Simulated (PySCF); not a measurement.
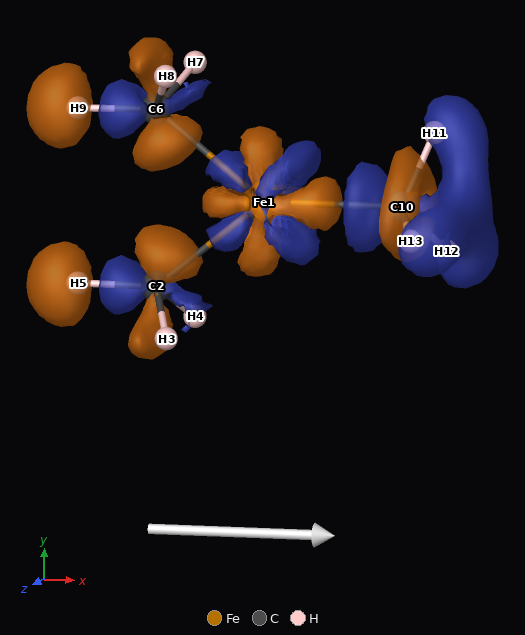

*FeMe3 (C3H9Fe, doublet). Change of the electron density in a uniform field of 0.26 V/Å along +x (arrow), surfaces at ±0.004 e/Å³ (orange: gain, blue: loss).*

Level of theory: ωB97X/def2-SVP (PySCF), at a geometry from GFN2-xTB. This is a single-reference result, which may miss multireference character in this system. No frequency check shows the geometry to be a minimum. A basis without diffuse functions makes polarisabilities too small. The stability of the open-shell solution wasn't checked. GFN2-xTB bond lengths at metals and heavier atoms can be off by up to 0.1 Å and shapes distorted, which carries into these values. GFN2-xTB doesn't know the spin state, so this open-shell geometry is rough.

How large is the response?

Answer. The induced dipole is 1.13 D (along the field); α along this axis, from the fields in both directions, is 86 bohr³ (12.8 Å³). The response isn't linear: the two directions induce 1.13 and 1.06 D.

Which atoms gain and lose the most charge?

Answer. Electrons gather most on H5 (Hirshfeld charge changes by −0.011 e) and leave C10 most (+0.012 e); 0.096 electrons are displaced in all.

The PySCF run took 4.5 min on 1 thread of Arm Neoverse V1 (shared host), peak memory 0.64 GiB.
